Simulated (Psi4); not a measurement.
# Run report: SiNH2F2, energy and gradient calculation

System: SiNH2F2, multiplicity 2.
Method: wB97X-D/def2-SVPD, UKS (Psi4 1.11).

The geometry comes from this level: PBE0-D4/def2-TZVP.

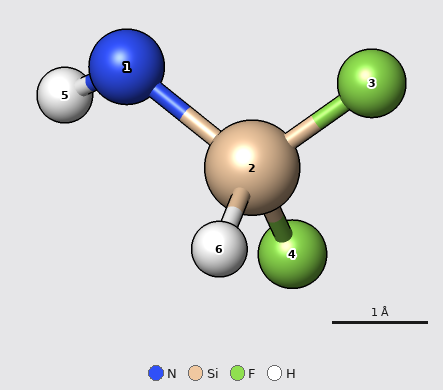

Fig. 1: The structure as given in the input (ball-and-stick view, seen at a tilt; atoms are numbered from 1 in the order of the input). Bond lengths as drawn: F–Si 1.58 to 1.59 Å, H–N 1.02 Å, H–Si 1.47 Å and N–Si 1.73 Å.

The input (job.inp):
```
memory 1600 mb

molecule geom {
  0 2
  N     -0.025400     1.001700    -0.903700
  Si     0.188000    -0.244900     0.273000
  F      1.578700    -0.941400    -0.004700
  F     -0.908600    -1.390200     0.207400
  H     -0.977800     1.156700    -1.236500
  H      0.187200     0.354100     1.618300
  symmetry c1
}

set basis def2-SVPD
set reference uks
set scf_type df
set orbital_optimizer_package ooo

E, wfn = gradient('wb97x-d', return_wfn=True)
```

Run as:
```bash
psi4 job.inp job.out -n 1
```

Output:
```
Psi4 1.11 release

gradient() will perform analytic gradient computation.

   => Loading Basis Set <=

    Name: DEF2-SVPD
    Role: ORBITAL
    Keyword: BASIS

   => WB97X-D: Empirical Dispersion <=

    Chai and Head-Gordon Dispersion Correction

        s6 =       1.000000

         ---------------------------------------------------------
                                   SCF
                              UKS Reference
                        1 Threads,   1525 MiB Core
         ---------------------------------------------------------

  ==> Geometry <==

    Molecular point group: c1
    Full point group: C1

    Geometry (in Angstrom), charge = 0, multiplicity = 2:

       Center              X                  Y                   Z               Mass
    ------------   -----------------  -----------------  -----------------  -----------------
         N           -0.230760690829     1.435870729442    -0.894173353956    14.003074004430
         SI          -0.017360690829     0.189270729442     0.282526646044    27.976926534650
         F            1.373339309171    -0.507229270558     0.004826646044    18.998403162730
         F           -1.113960690829    -0.956029270558     0.216926646044    18.998403162730
         H           -1.183160690829     1.590870729442    -1.226973353956     1.007825032230
         H           -0.018160690829     0.788270729442     1.627826646044     1.007825032230

  Running in c1 symmetry.

  Rotational constants: A =      0.23946  B =      0.22821  C =      0.13326 [cm^-1]
  Rotational constants: A =   7178.93790  B =   6841.48720  C =   3994.93146 [MHz]
  Nuclear repulsion =  175.745953143268252

  Charge       = 0
  Multiplicity = 2
  Electrons    = 41
  Nalpha       = 21
  Nbeta        = 20

  ==> Algorithm <==

  SCF Algorithm Type is DF.
  DIIS enabled.
  MOM disabled.
  Fractional occupation disabled.
  Guess Type is SAD.
  Energy threshold   = 1.00e-08
  Density threshold  = 1.00e-08
  Integral threshold = 1.00e-12

  ==> Primary Basis <==

  Basis Set: DEF2-SVPD
    Blend: DEF2-SVPD
    Number of shells: 44
    Number of basis functions: 106
    Number of Cartesian functions: 114
    Spherical Harmonics?: true
    Max angular momentum: 2

  ==> DFT Potential <==

   => LibXC <=

    Version 7.1.2

   => Composite Functional: WB97X-D <=

    wB97X-D Hyb-GGA Exchange-Correlation Functional

    Deriv               =              1
    GGA                 =           TRUE
    Meta                =          FALSE

    Exchange Hybrid     =           TRUE
    MP2 Hybrid          =          FALSE

   => Exchange-Correlation Functionals <=

    1.0000   wB97X-D range-separated functional

   => Exact (HF) Exchange <=

    0.7780            HF,LR [omega = 0.2000]
    0.2220               HF

   => LibXC Density Thresholds  <==

    XC_HYB_GGA_XC_WB97X_D:  1.00E-14

   => Molecular Quadrature <=

    Radial Scheme          =       TREUTLER
    Pruning Scheme         =           NONE
    Nuclear Scheme         =       TREUTLER

    Blocking Scheme        =         OCTREE
    BS radius alpha        =              1
    Pruning alpha          =              1
    Radial Points          =             75
    Spherical Points       =            302
    Total Points           =         131274
    Total Blocks           =           1061
    Max Points             =            256
    Max Functions          =            105
    Weights Tolerance      =       1.00E-15

   => Loading Basis Set <=

    Name: (DEF2-SVPD AUX)
    Role: JKFIT
    Keyword: DF_BASIS_SCF

  ==> Integral Setup <==

  DFHelper Memory: AOs need 0.103 GiB; user supplied 0.768 GiB.
  SCF_SUBTYPE=INCORE selected. In-core MEM_DF algorithm will be used.
  Using in-core AOs.

  ==> MemDFJK: Density-Fitted J/K Matrices <==

    J tasked:                   Yes
    K tasked:                   Yes
    wK tasked:                  Yes
    Omega:                2.000E-01
    Memory [MiB]:               786
    Algorithm:                 Core
    Schwarz Cutoff:           1E-12
    Mask sparsity (%):       0.1958
    Fitting Condition:        1E-10

   => Auxiliary Basis Set <=

  Basis Set: (DEF2-SVPD AUX)
    Blend: DEF2-UNIVERSAL-JKFIT
    Number of shells: 125
    Number of basis functions: 395
    Number of Cartesian functions: 474
    Spherical Harmonics?: true
    Max angular momentum: 4

  Cached 100.0% of DFT collocation blocks in 0.350 [GiB].

  Minimum eigenvalue in the overlap matrix is 5.2450904068E-04.
  Reciprocal condition number of the overlap matrix is 7.0704208923E-05.
    Using symmetric orthogonalization.

  ==> Pre-Iterations <==

  SCF Guess: Superposition of Atomic Densities via on-the-fly atomic UHF (no occupation information).

   -------------------------
    Irrep   Nso     Nmo
   -------------------------
     A        106     106
   -------------------------
    Total     106     106
   -------------------------

  ==> Iterations <==

                           Total Energy        Delta E     RMS |[F,P]|

   @DF-UKS iter SAD:  -544.07586984906720   -5.44076e+02   0.00000e+00
   @DF-UKS iter   1:  -544.67190221910994   -5.44672e+02   6.07626e-03 ADIIS+DIIS
   @DF-UKS iter   2:  -544.67415860281767   -2.25638e-03   6.51494e-03 EDIIS+DIIS
   @DF-UKS iter   3:  -544.84666708301927   -1.72508e-01   4.23038e-04 EDIIS+DIIS
   @DF-UKS iter   4:  -544.84870133141726   -2.03425e-03   3.26604e-04 ADIIS+DIIS
   @DF-UKS iter   5:  -544.84955715841602   -8.55827e-04   8.66429e-05 DIIS
   @DF-UKS iter   6:  -544.84984406819569   -2.86910e-04   3.99032e-05 DIIS
   @DF-UKS iter   7:  -544.84993170708651   -8.76389e-05   2.67462e-05 DIIS
   @DF-UKS iter   8:  -544.84997973602606   -4.80289e-05   2.15298e-05 DIIS
   @DF-UKS iter   9:  -544.85001334891194   -3.36129e-05   1.74389e-05 DIIS
   @DF-UKS iter  10:  -544.85004897205249   -3.56231e-05   1.21162e-05 DIIS
   @DF-UKS iter  11:  -544.85007525601520   -2.62840e-05   7.01697e-06 DIIS
   @DF-UKS iter  12:  -544.85008153239232   -6.27638e-06   3.83247e-06 DIIS
   @DF-UKS iter  13:  -544.85008274313952   -1.21075e-06   1.21276e-06 DIIS
   @DF-UKS iter  14:  -544.85008283586865   -9.27291e-08   3.35031e-07 DIIS
   @DF-UKS iter  15:  -544.85008283965851   -3.78986e-09   1.53297e-07 DIIS
   @DF-UKS iter  16:  -544.85008283992499   -2.66482e-10   8.18078e-08 DIIS
   @DF-UKS iter  17:  -544.85008283999400   -6.90079e-11   2.42107e-08 DIIS
   @DF-UKS iter  18:  -544.85008284000696   -1.29603e-11   1.73214e-08 DIIS
   @DF-UKS iter  19:  -544.85008284000696    0.00000e+00   7.52193e-09 Converged
  Energy and wave function converged.

  ==> Post-Iterations <==

   Electrons on quadrature grid:
      Nalpha   =   20.9999716325 ; deviation = -2.837e-05
      Nbeta    =   19.9999714257 ; deviation = -2.857e-05
      Ntotal   =   40.9999430583 ; deviation = -5.694e-05

   @Spin Contamination Metric:   3.577528383E-03
   @S^2 Expected:                7.500000000E-01
   @S^2 Observed:                7.535775284E-01
   @S   Expected:                5.000000000E-01
   @S   Observed:                5.000000000E-01

    Orbital Energies [Eh]
    ---------------------

    Alpha Occupied:

       1A    -66.376139     2A    -24.836819     3A    -24.834168
       4A    -14.499233     5A     -5.494684     6A     -3.845501
       7A     -3.843458     8A     -3.840993     9A     -1.309521
      10A     -1.288398    11A     -0.967570    12A     -0.682291
      13A     -0.611082    14A     -0.595931    15A     -0.587903
      16A     -0.553347    17A     -0.541194    18A     -0.528483
      19A     -0.486534    20A     -0.436494    21A     -0.422060

    Alpha Virtual:

      22A      0.078533    23A      0.100665    24A      0.109270
      25A      0.129204    26A      0.165327    27A      0.180502
      28A      0.184923    29A      0.216972    30A      0.229511
      31A      0.236011    32A      0.251826    33A      0.257047
      34A      0.261768    35A      0.283082    36A      0.287358
      37A      0.308845    38A      0.313425    39A      0.318135
      40A      0.338464    41A      0.351707    42A      0.374577
      43A      0.417703    44A      0.435709    45A      0.453639
      46A      0.459402    47A      0.487643    48A      0.502591
      49A      0.526164    50A      0.537991    51A      0.572098
      52A      0.592651    53A      0.608341    54A      0.647689
      55A      0.690902    56A      0.711312    57A      0.728999
      58A      0.743668    59A      0.752451    60A      0.777120
      61A      0.797581    62A      0.835538    63A      0.878888
      64A      0.889425    65A      0.938795    66A      0.956792
      67A      1.007636    68A      1.033720    69A      1.048740
      70A      1.058544    71A      1.072054    72A      1.097560
      73A      1.137532    74A      1.167814    75A      1.222248
      76A      1.367158    77A      1.484586    78A      1.523600
      79A      1.601836    80A      1.644311    81A      1.689305
      82A      1.800731    83A      1.844081    84A      1.856560
      85A      1.865185    86A      1.879702    87A      2.011845
      88A      2.126055    89A      2.181154    90A      2.264923
      91A      2.290369    92A      2.427971    93A      2.561437
      94A      2.622425    95A      2.789251    96A      3.371405
      97A      3.405032    98A      3.411994    99A      3.412956
     100A      3.420108   101A      3.440676   102A      3.454625
     103A      3.468124   104A      3.479058   105A      3.625678
     106A      3.728798

    Beta Occupied:

       1A    -66.376297     2A    -24.836778     3A    -24.833971
       4A    -14.483739     5A     -5.494870     6A     -3.845653
       7A     -3.843650     8A     -3.841273     9A     -1.309126
      10A     -1.288040    11A     -0.911221    12A     -0.678160
      13A     -0.608307    14A     -0.590785    15A     -0.583233
      16A     -0.548838    17A     -0.537760    18A     -0.527225
      19A     -0.472122    20A     -0.399318

    Beta Virtual:

      21A     -0.093801    22A      0.081349    23A      0.102503
      24A      0.116720    25A      0.131593    26A      0.168236
      27A      0.181725    28A      0.194376    29A      0.218449
      30A      0.232344    31A      0.239623    32A      0.253055
      33A      0.258169    34A      0.269938    35A      0.284529
      36A      0.287614    37A      0.309674    38A      0.313911
      39A      0.320892    40A      0.341955    41A      0.358195
      42A      0.375881    43A      0.418568    44A      0.437035
      45A      0.456797    46A      0.463267    47A      0.488305
      48A      0.506394    49A      0.530803    50A      0.541064
      51A      0.575959    52A      0.594512    53A      0.614170
      54A      0.650284    55A      0.691045    56A      0.714956
      57A      0.731093    58A      0.744795    59A      0.753438
      60A      0.777909    61A      0.797786    62A      0.839791
      63A      0.880716    64A      0.890739    65A      0.939767
      66A      0.962493    67A      1.009391    68A      1.036032
      69A      1.048822    70A      1.064525    71A      1.074400
      72A      1.103118    73A      1.174836    74A      1.190883
      75A      1.228110    76A      1.379660    77A      1.489731
      78A      1.526084    79A      1.606073    80A      1.647871
      81A      1.691683    82A      1.808327    83A      1.846065
      84A      1.857387    85A      1.868431    86A      1.882363
      87A      2.015659    88A      2.127143    89A      2.206842
      90A      2.267132    91A      2.294162    92A      2.498436
      93A      2.616329    94A      2.686025    95A      2.818795
      96A      3.388084    97A      3.405724    98A      3.412426
      99A      3.413396   100A      3.420576   101A      3.440901
     102A      3.454830   103A      3.468924   104A      3.482283
     105A      3.626612   106A      3.729365

    Final Occupation by Irrep:
              A
    DOCC [    20 ]
    SOCC [     1 ]
    NA   [    21 ]
    NB   [    20 ]

  @DF-UKS Final Energy:  -544.85135866047051

   => Energetics <=

    Nuclear Repulsion Energy =            175.7459531432682525
    One-Electron Energy =               -1104.3968723744228555
    Two-Electron Energy =                 419.1409731742192548
    DFT Exchange-Correlation Energy =     -35.3401367830698803
    Empirical Dispersion Energy =          -0.0012758204652138
    VV10 Nonlocal Energy =                  0.0000000000000000
    Total Energy =                       -544.8513586604705097

  UHF NO Occupations:
  HONO-2 :   19  A 1.9996345
  HONO-1 :   20  A 1.9990287
  HONO-0 :   21  A 1.0000000
  LUNO+0 :   22  A 0.0009713
  LUNO+1 :   23  A 0.0003655
  LUNO+2 :   24  A 0.0002783
  LUNO+3 :   25  A 0.0001714

Computation Completed

Properties will be evaluated at   0.000000,   0.000000,   0.000000 [a0]

Properties computed using the SCF density matrix

 Multipole Moments:

 ------------------------------------------------------------------------------------
     Multipole            Electronic (a.u.)      Nuclear  (a.u.)        Total (a.u.)
 ------------------------------------------------------------------------------------

 L = 1.  Multiply by 2.5417464519 to convert [e a0] to [Debye]
 Dipole X            :          0.7570868           -1.3705963           -0.6135095
 Dipole Y            :         -3.1739620            3.6106995            0.4367376
 Dipole Z            :         -0.0343366            0.1753524            0.1410158
 Magnitude           :                                                    0.7661717

 ------------------------------------------------------------------------------------

	total time  =         16 seconds =       0.27 minutes

         ------------------------------------------------------------
                                   SCF GRAD
         ------------------------------------------------------------

  ==> Geometry <==

    Molecular point group: c1
    Full point group: C1

    Geometry (in Angstrom), charge = 0, multiplicity = 2:

       Center              X                  Y                   Z               Mass
    ------------   -----------------  -----------------  -----------------  -----------------
         N           -0.230760690829     1.435870729442    -0.894173353956    14.003074004430
         SI          -0.017360690829     0.189270729442     0.282526646044    27.976926534650
         F            1.373339309171    -0.507229270558     0.004826646044    18.998403162730
         F           -1.113960690829    -0.956029270558     0.216926646044    18.998403162730
         H           -1.183160690829     1.590870729442    -1.226973353956     1.007825032230
         H           -0.018160690829     0.788270729442     1.627826646044     1.007825032230

  Nuclear repulsion =  175.745953143268252

  ==> Basis Set <==

  Basis Set: DEF2-SVPD
    Blend: DEF2-SVPD
    Number of shells: 44
    Number of basis functions: 106
    Number of Cartesian functions: 114
    Spherical Harmonics?: true
    Max angular momentum: 2

  ==> DFJKGrad: Density-Fitted SCF Gradients <==

    Gradient:                    1
    J tasked:                  Yes
    K tasked:                  Yes
    wK tasked:                 Yes
    Omega:               2.000E-01
    Integrals threads:           1
    Memory [MiB]:             1144
    Schwarz Cutoff:          1E-12
    Fitting Condition:       1E-10

   => Auxiliary Basis Set <=

  Basis Set: (DEF2-SVPD AUX)
    Blend: DEF2-UNIVERSAL-JKFIT
    Number of shells: 125
    Number of basis functions: 395
    Number of Cartesian functions: 474
    Spherical Harmonics?: true
    Max angular momentum: 4

  ==> DFT Potential <==

   => LibXC <=

    Version 7.1.2

   => Composite Functional: WB97X-D <=

    wB97X-D Hyb-GGA Exchange-Correlation Functional

    Deriv               =              1
    GGA                 =           TRUE
    Meta                =          FALSE

    Exchange Hybrid     =           TRUE
    MP2 Hybrid          =          FALSE

   => Exchange-Correlation Functionals <=

    1.0000   wB97X-D range-separated functional

   => Exact (HF) Exchange <=

    0.7780            HF,LR [omega = 0.2000]
    0.2220               HF

   => LibXC Density Thresholds  <==

    XC_HYB_GGA_XC_WB97X_D:  1.00E-14

   => Molecular Quadrature <=

    Radial Scheme          =       TREUTLER
    Pruning Scheme         =           NONE
    Nuclear Scheme         =       TREUTLER

    Blocking Scheme        =         OCTREE
    BS radius alpha        =              1
    Pruning alpha          =              1
    Radial Points          =             75
    Spherical Points       =            302
    Total Points           =         131274
    Total Blocks           =           1061
    Max Points             =            256
    Max Functions          =            105
    Weights Tolerance      =       1.00E-15

  -Total Gradient:
     Atom            X                  Y                   Z
    ------   -----------------  -----------------  -----------------
       1       -0.000319612613    -0.003434898578     0.003322485956
       2        0.003595879138    -0.027670851535    -0.009544980625
       3       -0.024099388721     0.012342483485     0.004462136632
       4        0.018414421551     0.018773204810     0.001199061649
       5        0.002362346356    -0.001493038133     0.001724483591
       6        0.000129257212    -0.000091295784    -0.000940287822

	total time  =          2 seconds =       0.03 minutes

    Psi4 run time: 0:00:19.21
```

Results in brief:

| quantity | value |
| --- | --- |
| outcome | converged |
| total energy | −544.851359 hartree |
| dispersion energy | −0.001276 hartree |
| basis functions | 106 |
| largest force | 1.516 eV/Å |
| ⟨S²⟩ | 0.754 |
| dipole moment | 1.95 D |
| hardware | 1 thread of Intel Xeon @ 2.90GHz (Ice Lake), 64 GiB of memory available, shared host |
| wall time | 20 s |
| peak memory | 0.64 GiB |
